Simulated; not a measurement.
## Run report: C3H16BNSi2, geometry relaxation (part 2 of 2)

The same run, continued: C3H16BNSi2; RKS PBE0-D4/def2-TZVP. The geometry is a transition state displaced along its imaginary mode. The reaction was set up to form B1–N6 and C2–H5 and to break B1–C2 and H5–N6 (atoms counted from 1 in the order of the input); sticks are drawn by distance alone.

Geometry of the input (Å):
```
B  -0.3533  -0.7458  0.0036
C  0.9188  -1.6558  0.4983
C  -0.7905  -1.0734  -1.5027
C  -1.5360  -0.7086  1.0832
H  0.9419  0.0317  0.2655
N  0.4787  0.8173  0.0225
Si 1.0040  1.4917  -1.5332
Si 0.1646  1.9023  1.3919
H  1.3183  -1.5268  1.5238
H  0.4063  -2.6186  0.4852
H  1.8045  -1.7627  -0.1590
H  0.0362  -1.0804  -2.2219
H  -1.5778  -0.4299  -1.9043
H  -1.1895  -2.0928  -1.4892
H  -2.3673  -0.0438  0.8336
H  -1.9428  -1.7241  1.1247
H  -1.2103  -0.4702  2.1021
H  1.9514  0.5282  -2.1244
H  -0.1030  1.7615  -2.4822
H  1.7039  2.7702  -1.2498
H  1.0030  3.1129  1.2011
H  -1.2511  2.3253  1.5188
H  0.5900  1.1918  2.6125
```

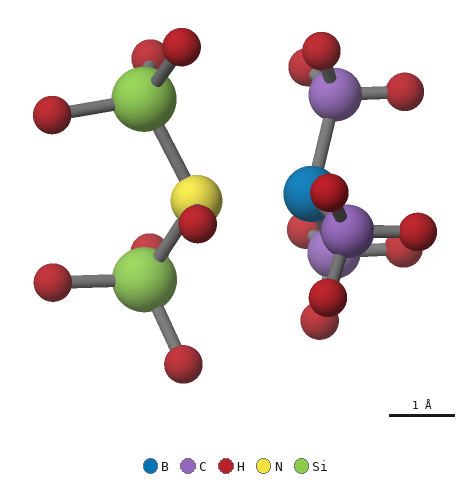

*The geometry at step 12 of the log (ball-and-stick view, seen at a tilt).*

## Output, continued
```
Atom 20 at     1.818560     2.512471     1.530292 Å, force    -0.000107     0.000180    -0.000181 eV/Å
Atom 21 at    -0.598438     2.458354     1.377027 Å, force     0.000314     0.000066     0.000344 eV/Å
Atom 22 at     0.606956     0.735871     2.642598 Å, force    -0.000617    -0.000516     0.000118 eV/Å
Dipole moment:     0.364791     0.561694    -0.038589 e Å
```

## Trajectory as extended XYZ (Å, eV, eV/Å), 5 of the 23 frames kept, from step=1 to step=23
```
23
Properties=species:S:1:pos:R:3:forces:R:3 step=1 energy=-21283.43868
B    -0.3533   -0.7458    0.0036   -0.7991  -0.4735  -0.1705
C     0.9188   -1.6558    0.4983    0.0207  -1.0244   0.1555
C    -0.7905   -1.0734   -1.5027    0.0575  -0.0780   0.1255
C    -1.5360   -0.7086    1.0832    0.1081  -0.1029  -0.0455
H     0.9419    0.0317    0.2655    3.7532  -2.7010   1.4562
N     0.4787    0.8173    0.0225   -2.6281   5.0609  -1.4621
Si    1.0040    1.4917   -1.5332    0.0579  -0.1185   0.1018
Si    0.1646    1.9023    1.3919    0.0946  -0.1375  -0.0241
H     1.3183   -1.5268    1.5238   -0.3684   0.1082  -0.2804
H     0.4063   -2.6186    0.4852    0.3166  -0.4163   0.1491
H     1.8045   -1.7627   -0.1590   -0.4504   0.1474   0.0054
H     0.0362   -1.0804   -2.2219   -0.0143  -0.0326  -0.0193
H    -1.5778   -0.4299   -1.9043   -0.0281   0.0347   0.0711
H    -1.1895   -2.0928   -1.4892   -0.0460  -0.0386  -0.1242
H    -2.3673   -0.0438    0.8336    0.0147   0.0143  -0.0818
H    -1.9428   -1.7241    1.1247   -0.1072  -0.0093   0.0868
H    -1.2103   -0.4702    2.1021   -0.0259  -0.0278   0.0160
H     1.9514    0.5282   -2.1244    0.0880  -0.0478  -0.0730
H    -0.1030    1.7615   -2.4822   -0.0683  -0.0413   0.1670
H     1.7039    2.7702   -1.2498   -0.0183  -0.0029  -0.0039
H     1.0030    3.1129    1.2011   -0.0188  -0.0038  -0.0050
H    -1.2511    2.3253    1.5188    0.0290  -0.0888  -0.1619
H     0.5900    1.1918    2.6125    0.0325  -0.0205   0.1173
23
Properties=species:S:1:pos:R:3:forces:R:3 step=7 energy=-21284.36549
B    -0.2658   -0.8326    0.0404    0.0540   0.1441  -0.0047
C     0.8821   -1.8522    0.5169   -0.0368  -0.0273  -0.0061
C    -0.7560   -1.0426   -1.4767    0.0066  -0.0660  -0.0123
C    -1.4923   -0.6811    1.0696   -0.0062  -0.0583   0.0288
H     1.5851    0.4070    0.3955   -0.0233  -0.0536   0.0007
N     0.6816    0.7668    0.0873    0.0724  -0.0731   0.0299
Si    0.9403    1.4893   -1.5206   -0.1188   0.0113  -0.1538
Si    0.1201    1.8900    1.3511   -0.1778   0.0422   0.0605
H     1.2558   -1.6466    1.5283    0.0158   0.0001   0.0078
H     0.4791   -2.8706    0.5455    0.0111  -0.0001   0.0031
H     1.7436   -1.8872   -0.1625    0.0176  -0.0007   0.0020
H     0.0453   -1.1063   -2.2224   -0.0330  -0.0044   0.0048
H    -1.4909   -0.3095   -1.8262    0.0032  -0.0094   0.0042
H    -1.2628   -2.0150   -1.5125    0.0012   0.0227   0.0021
H    -2.2438    0.0611    0.7799    0.0043  -0.0101   0.0007
H    -2.0140   -1.6461    1.0827    0.0042   0.0213  -0.0070
H    -1.2079   -0.4917    2.1114   -0.0259  -0.0079  -0.0197
H     1.7014    0.5416   -2.3726   -0.0378   0.1057   0.0896
H    -0.3799    1.8466   -2.0896    0.0843  -0.0266   0.0235
H     1.7226    2.7412   -1.3373    0.0500  -0.0343  -0.0149
H     0.9748    3.1062    1.2926    0.0320  -0.0260   0.0468
H    -1.2724    2.2862    1.0377    0.0805  -0.0250   0.0313
H     0.2540    1.2457    2.6814    0.0224   0.0753  -0.1176
23
Properties=species:S:1:pos:R:3:forces:R:3 step=12 energy=-21284.37339
B    -0.2486   -0.8086    0.0397   -0.0231  -0.0001  -0.0103
C     0.8882   -1.8366    0.5358    0.0014   0.0042   0.0082
C    -0.7397   -1.0599   -1.4753    0.0131  -0.0001   0.0014
C    -1.4972   -0.6754    1.0509    0.0007  -0.0021   0.0019
H     1.5845    0.3991    0.3699    0.0130  -0.0069   0.0010
N     0.6764    0.7601    0.0783    0.0078  -0.0044   0.0037
Si    0.9064    1.5040   -1.5292   -0.0085   0.0052  -0.0090
Si    0.1285    1.8793    1.3583   -0.0112   0.0061   0.0039
H     1.2605   -1.6205    1.5465    0.0006  -0.0019   0.0011
H     0.4818   -2.8528    0.5756   -0.0003   0.0020  -0.0017
H     1.7560   -1.8843   -0.1362    0.0016  -0.0002  -0.0005
H     0.0572   -1.1572   -2.2208   -0.0002  -0.0024  -0.0027
H    -1.4658   -0.3288   -1.8481   -0.0004  -0.0011   0.0011
H    -1.2623   -2.0234   -1.4797   -0.0009   0.0007   0.0016
H    -2.2451    0.0701    0.7589    0.0041   0.0002  -0.0024
H    -2.0184   -1.6397    1.0320    0.0016   0.0004   0.0002
H    -1.2402   -0.5049    2.1023   -0.0042   0.0021   0.0010
H     1.6399    0.5673   -2.4036   -0.0002  -0.0005   0.0006
H    -0.4162    1.8868   -2.0613   -0.0016   0.0012  -0.0008
H     1.7281    2.7298   -1.3445   -0.0006   0.0013   0.0012
H     1.0265    3.0647    1.3347    0.0032  -0.0016  -0.0007
H    -1.2471    2.3116    1.0420    0.0011   0.0020   0.0021
H     0.2465    1.2193    2.6738    0.0030  -0.0039  -0.0007
23
Properties=species:S:1:pos:R:3:forces:R:3 step=17 energy=-21284.47001
B    -0.1958   -0.7944    0.0093    0.0062   0.0414   0.0580
C     0.7633   -1.7848    0.8621   -0.0164   0.0198  -0.0956
C    -0.3684   -1.2808   -1.5278   -0.0370   0.0303  -0.0093
C    -1.6108   -0.4325    0.7160   -0.0242   0.0313  -0.0687
H     1.6929    0.3748   -0.1144   -0.4806   0.1522   0.0322
N     0.7175    0.7051   -0.0395    0.4970   0.0360  -0.0959
Si    0.3528    1.6735   -1.5102   -0.2146  -0.0983  -0.0366
Si    0.5531    1.6357    1.4872    0.0025   0.0069  -0.0561
H     0.9703   -1.4564    1.8891   -0.0194   0.0006  -0.0647
H     0.2834   -2.7661    0.9511    0.0223   0.0097  -0.0091
H     1.7352   -1.9660    0.3716   -0.1387   0.0251   0.0680
H     0.5785   -1.4703   -2.0548   -0.0951   0.0264   0.0694
H    -0.9792   -0.6241   -2.1697    0.0917  -0.1016   0.1090
H    -0.9034   -2.2372   -1.5074    0.0167  -0.0037  -0.0106
H    -2.1972    0.3311    0.1762    0.1078  -0.1814   0.1208
H    -2.2210   -1.3442    0.7217    0.0010   0.0575  -0.0160
H    -1.5542   -0.1182    1.7701    0.0233  -0.0370  -0.1336
H     0.9549    1.0051   -2.6943   -0.0714   0.1174   0.1569
H    -1.1311    1.8242   -1.6032    0.3433  -0.0153   0.0046
H     0.9830    3.0144   -1.3336   -0.0523  -0.0636   0.0144
H     1.6740    2.6182    1.5281   -0.0607  -0.0672   0.0015
H    -0.7391    2.3636    1.4214    0.1125  -0.0380  -0.0104
H     0.6412    0.7293    2.6509   -0.0138   0.0517  -0.0283
23
Properties=species:S:1:pos:R:3:forces:R:3 step=23 energy=-21284.49443
B    -0.2009   -0.7968    0.0069   -0.0004  -0.0018  -0.0010
C     0.7322   -1.7785    0.8838   -0.0001   0.0008   0.0002
C    -0.3397   -1.3045   -1.5210   -0.0005   0.0000   0.0001
C    -1.6183   -0.4347    0.6878   -0.0006   0.0004   0.0007
H     1.6752    0.3620   -0.1812    0.0001  -0.0003   0.0002
N     0.7232    0.7044   -0.0575    0.0007   0.0010  -0.0004
Si    0.2900    1.6945   -1.4857    0.0003   0.0002   0.0006
Si    0.6247    1.6303    1.4705    0.0000   0.0009  -0.0002
H     0.9039   -1.4487    1.9147    0.0001  -0.0003   0.0001
H     0.2534   -2.7609    0.9565   -0.0003  -0.0004  -0.0002
H     1.7161   -1.9577    0.4283    0.0000   0.0001   0.0001
H     0.6200   -1.4632   -2.0283    0.0001   0.0003   0.0000
H    -0.9589   -0.6767   -2.1745    0.0006   0.0001   0.0000
H    -0.8371   -2.2805   -1.5021    0.0000  -0.0003   0.0002
H    -2.2070    0.3092    0.1384    0.0001  -0.0005   0.0003
H    -2.2251   -1.3468    0.7058    0.0004   0.0004  -0.0001
H    -1.5621   -0.1025    1.7323    0.0006   0.0000  -0.0007
H     0.9435    1.1243   -2.6816   -0.0005  -0.0001   0.0001
H    -1.1794    1.7551   -1.5956   -0.0001   0.0001  -0.0003
H     0.8193    3.0651   -1.2472    0.0000  -0.0001  -0.0001
H     1.8186    2.5125    1.5303   -0.0001   0.0002  -0.0002
H    -0.5984    2.4584    1.3770    0.0003   0.0001   0.0003
H     0.6070    0.7359    2.6426   -0.0006  -0.0005   0.0001
```

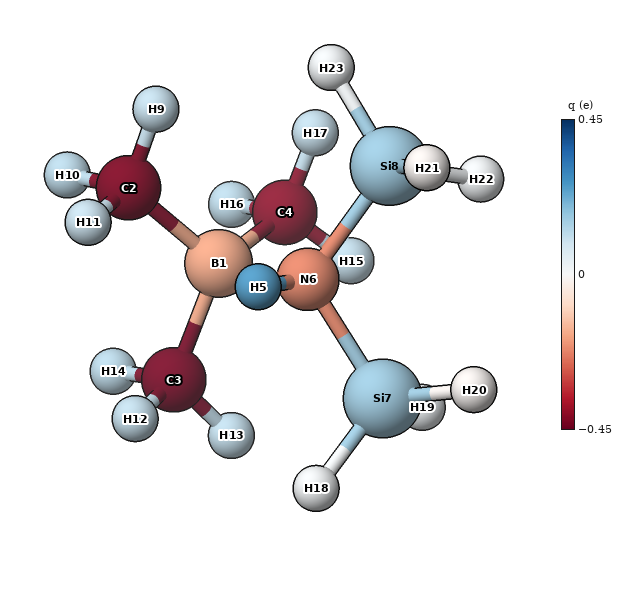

*Mulliken charges, as the colour of each atom (ball-and-stick view, seen at an oblique angle; atoms are numbered from 1 in the order of the input; Mulliken charges depend strongly on the basis).*

By element: B −0.18, C −0.43 to −0.41, H −0.01 to +0.25, N −0.22 and Si +0.16 e.

## Key numbers

| quantity | value |
| --- | --- |
| outcome | converged |
| total energy | −21284.4945 eV |
| mean-field energy | −21283.9011 eV |
| dispersion energy | −0.5934 eV |
| SCF solution under orbital rotations | stable |
| largest force (length of the vector) at the end | 0.002 eV/Å |
| dipole moment | 3.22 D |
| hardware | 4 CPU threads and a GPU, shared host |
| wall time | 45 s (CPU time 71 s) |
| peak memory | 0.99 GiB |

Hardware used: one NVIDIA H100 GPU, with 4 threads of AMD EPYC 7R13. The machine and GPU were shared with other jobs. The program was a development build.
